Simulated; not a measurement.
# Calculations on GeH$_{2}$OCl$_{2}$

## 1. Relaxation

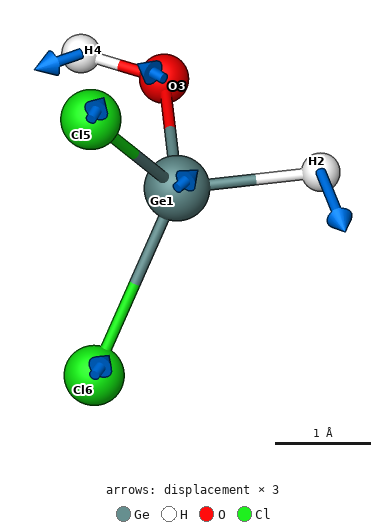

A relaxation of GeH₂OCl₂. The starting structure is drawn; blue arrows show the displacements, magnified 3 times. The two geometries are superimposed by the best rigid fit.

A ball-and-stick model, seen from a free direction.

The run was meant to prepare an end point of a later path (reaction) calculation, from a guessed geometry; whether the relaxed structure still is that end point isn't judged here.

Computed with RKS BLYP/def2-SVPD.

Input
```yaml
crystal:
  periodic: [false, false, false]
  atoms:
    - { symbol: Ge, position_ang: [0.086607, -0.089381, 0.333509] }
    - { symbol: H, position_ang: [0.13572, 0.070024, 1.856059] }
    - { symbol: O, position_ang: [1.843977, -0.299401, 0.434799] }
    - { symbol: H, position_ang: [2.377254, -0.469091, -0.366606] }
    - { symbol: Cl, position_ang: [-0.513326, 1.660319, -0.850998] }
    - { symbol: Cl, position_ang: [-0.976933, -1.82457, -0.490563] }
basis:
  gaussian: { orbitals: def2-SVPD }
hamiltonian:
  xc: blyp
relax:
  f_tol: 0.03
  max_steps: 50
output:
  orbitals: {}
```

Run as
```bash
dft run input.yaml --threads 4 --pin off --max-ram 5120MiB --backend cpu --events-out ev --progress --plain --runs-dir out
```

Atoms of which element are displaced furthest, and by how much?

Answer. Hydrogen: up to 0.34 Å, against 0.14 Å for oxygen.

Describe the change and its energy.

Answer. Over 6 geometry steps the energy falls by 0.272 eV. Largest force component: 1 eV/Å at the start, 0.0018 eV/Å at the end. H2 moves most after the best rigid fit: 0.34 Å. By element the largest moves are H 0.34 Å, O 0.14 Å, Cl 0.13 Å, Ge 0.12 Å. Some distances before and after: Ge1–O3 1.773 → 1.793 Å, Ge1–Cl5 2.196 → 2.202 Å, Ge1–H2 1.532 → 1.536 Å. Bond angles that change, for instance: H2–Ge1–O3 85.6° → 107.0°, H2–Ge1–Cl5 117.5° → 111.1°, Ge1–O3–H4 121.0° → 114.6°.

## 2. Relaxation

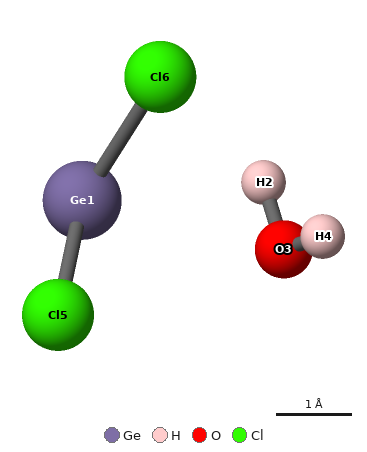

GeH$_{2}$OCl$_{2}$, before the relaxation. A ball-and-stick model, seen at a tilt.

The run was meant to prepare an end point of a later path (reaction) calculation, from a guessed geometry; whether the relaxed structure still is that end point isn't judged here.

Computed with an electronic-structure code, RKS BLYP/def2-SVPD.

Input file:
```yaml
crystal:
  periodic: [false, false, false]
  atoms:
    - { symbol: Ge, position_ang: [-0.934076, 0.310099, 0.440087] }
    - { symbol: H, position_ang: [1.445249, -0.711082, 1.397443] }
    - { symbol: O, position_ang: [1.965717, -0.020182, 0.91613] }
    - { symbol: H, position_ang: [2.233661, -0.465373, 0.087576] }
    - { symbol: Cl, position_ang: [-0.97232, 1.678611, -1.357806] }
    - { symbol: Cl, position_ang: [-0.784931, -1.744173, -0.567232] }
basis:
  gaussian: { orbitals: def2-SVPD }
hamiltonian:
  xc: blyp
relax:
  f_tol: 0.03
  max_steps: 50
```

Command:
```bash
dft run input.yaml --threads 4 --pin off --max-ram 5120MiB --backend cpu --events-out ev --progress --plain --runs-dir out
```

> What does the optimiser find from here?

The atom that moves furthest after the best rigid fit is H4 (0.96 Å). By element the largest moves are H 0.96 Å, Cl 0.85 Å, O 0.52 Å, Ge 0.21 Å. Near-neighbour distances that change, for instance: Ge1–O3 2.957 → 2.329 Å, Ge1–Cl5 2.260 → 2.317 Å, Ge1–Cl6 2.293 → 2.315 Å, H2–O3 0.990 → 0.982 Å. The energy falls by 30.5 kJ/mol in 11 accepted moves (13 points after the start). The largest force component goes from 0.7 to 0.015 eV/Å. The line search rejected the trial steps at points 1, 9 of the run, counted from 0.

History of the run:

```tsv
step	E − E(0), kJ/mol	largest force component, eV/Å	note
0	0.00	0.7037	
1	0.47	2.6546	rejected
2	-6.69	0.5904	
3	-12.27	0.3821	
4	-14.53	0.4249	
5	-17.26	1.2869	
6	-20.70	0.7793	
7	-25.54	0.1743	
8	-27.77	0.1099	
9	-26.29	1.2998	rejected
10	-29.09	0.1443	
11	-29.87	0.3144	
12	-30.10	0.2977	
13	-30.46	0.0149
```

Final geometry:

```xyz
6

Ge   -0.8195    0.2724    0.6076
H     1.5420   -1.0474    0.6751
O     1.4568   -0.1023    0.9279
H     1.8361    0.4048    0.1768
Cl   -0.1675    1.4241   -1.2940
Cl   -0.8945   -1.9038   -0.1772
```

After the run, drawn alike:

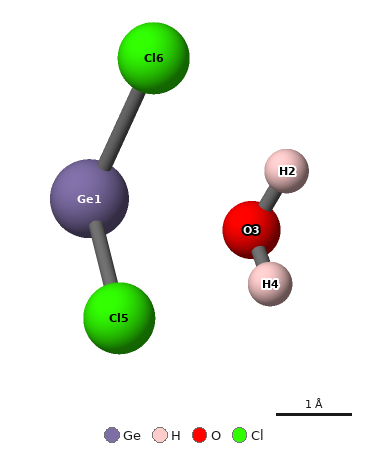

Limits of the set-up: the start holds two separate molecules, 2.8 Å apart at their closest, whose relative position is a soft coordinate and is computed without a dispersion correction.

## 3. Path

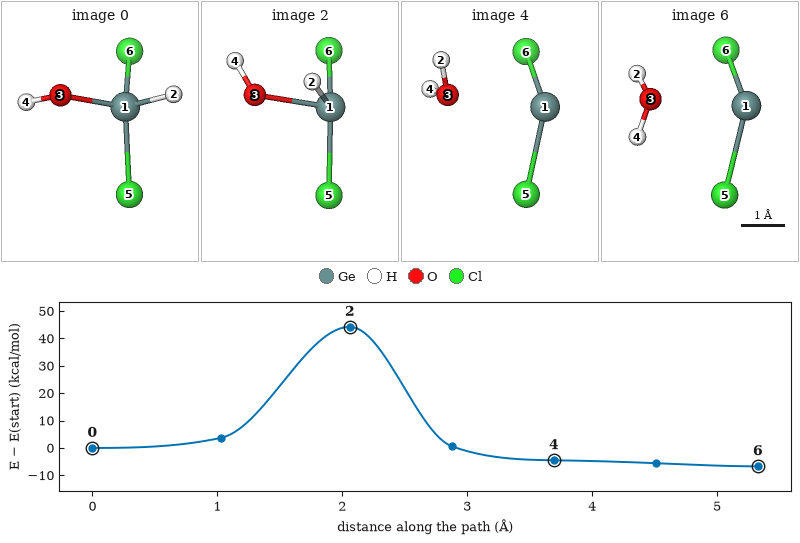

A search for the minimum-energy path of GeH$_{2}$OCl$_{2}$ by the nudged elastic band. Images are numbered from 0 (start) to 6 (end). A ball-and-stick model, seen at a tilt.

Theory: RKS BLYP/def2-SVPD.

Input
```yaml
crystal:
  periodic: [false, false, false]
  atoms:
    - { symbol: Ge, position_ang: [0.172263, -0.088248, 0.420978] }
    - { symbol: H, position_ang: [-0.195967, 0.115941, 1.898418] }
    - { symbol: O, position_ang: [1.947626, -0.331679, 0.35237] }
    - { symbol: H, position_ang: [2.303792, -0.471602, -0.545888] }
    - { symbol: Cl, position_ang: [-0.404446, 1.65875, -0.788539] }
    - { symbol: Cl, position_ang: [-0.86997, -1.835263, -0.42114] }
basis:
  gaussian: { orbitals: def2-SVPD }
hamiltonian:
  xc: blyp
neb:
  order_check: false
  images: 5
  f_tol: 0.03
  max_iterations: 60
  final_atoms:
    - { symbol: Ge, position_ang: [-0.68824446, 0.5325481, 0.64466216] }
    - { symbol: H, position_ang: [1.39976131, -1.18840083, 0.68255624] }
    - { symbol: O, position_ang: [1.50125972, -0.22935636, 0.86771571] }
    - { symbol: H, position_ang: [1.9134147, 0.15085441, 0.06108118] }
    - { symbol: Cl, position_ang: [0.02902137, 1.4216084, -1.37097558] }
    - { symbol: Cl, position_ang: [-1.20191464, -1.63935472, 0.03115929] }
  initial_path:
    images:
      - { positions_ang: [[0.172263, -0.088248, 0.420978], [-0.195967, 0.115941, 1.898418], [1.947626, -0.331679, 0.35237], [2.303792, -0.471602, -0.545888], [-0.404446, 1.65875, -0.788539], [-0.86997, -1.835263, -0.42114]] }
      - { positions_ang: [[0.11465031, -0.05874662, 0.28136369], [0.1808844, 0.08139893, 1.7593456], [1.9335906, -0.22164725, 0.40159773], [2.27502, -0.63308294, -0.23361811], [-0.61801053, 1.70845536, -0.77504927], [-0.93283678, -1.82847848, -0.51744064]] }
      - { positions_ang: [[0.05703761, -0.02924524, 0.14174937], [0.5577358, 0.04685686, 1.6202732], [1.91955521, -0.11161551, 0.45082546], [2.246248, -0.79456388, 0.07865179], [-0.83157506, 1.75816073, -0.76155954], [-0.99570357, -1.82169395, -0.61374129]] }
      - { positions_ang: [[-0.00057508, 0.00025614, 0.00213506], [0.9345872, 0.01231479, 1.4812008], [1.90551981, -0.00158376, 0.5000532], [2.21747601, -0.95604482, 0.39092168], [-1.04513959, 1.80786609, -0.74806981], [-1.05857035, -1.81490943, -0.71004193]] }
      - { positions_ang: [[-0.22979821, 0.17768679, 0.21631076], [1.08964524, -0.38792375, 1.21498595], [1.77076645, -0.07750796, 0.62260737], [2.11612224, -0.58707841, 0.28097485], [-0.68708594, 1.67911353, -0.95570507], [-1.10635178, -1.7563912, -0.46297486]] }
      - { positions_ang: [[-0.45902134, 0.35511745, 0.43048646], [1.24470327, -0.78816229, 0.94877109], [1.63601309, -0.15343216, 0.74516154], [2.01476847, -0.218112, 0.17102802], [-0.32903229, 1.55036096, -1.16334032], [-1.15413321, -1.69787296, -0.21590778]] }
      - { positions_ang: [[-0.68824446, 0.5325481, 0.64466216], [1.39976131, -1.18840083, 0.68255624], [1.50125972, -0.22935636, 0.86771571], [1.9134147, 0.15085441, 0.06108118], [0.02902137, 1.4216084, -1.37097558], [-1.20191464, -1.63935472, 0.03115929]] }
```

Command:
```bash
dft run input.yaml --threads 4 --pin off --max-ram 5120MiB --backend cpu --events-out ev --progress --plain --runs-dir out
```

**What happens along the path, and what is the barrier?**

Forward barrier 44.2 kcal/mol, backward barrier 51.0 kcal/mol, with image 2 at the top; the reaction energy is −6.7 kcal/mol. A hydrogen atom shifts from one atom to another. Breaking: Ge1–H2 (1.54 → 1.64 at the top → 2.71 Å). Forming: H2–O3 (2.68 → 1.52 at the top → 0.98 Å). The band converged in 17 iterations. The largest component of the band force went from 33 to 0.029 eV/Å. The climbing image converged on the top of the path. Its vibrational analysis gives one imaginary mode (1227i cm⁻¹), as a transition state must have.

Cost: 50 s on 4 threads of AMD EPYC 9R45 96-Core Processor (Zen 5) (shared host), peak memory 0.22 GiB.
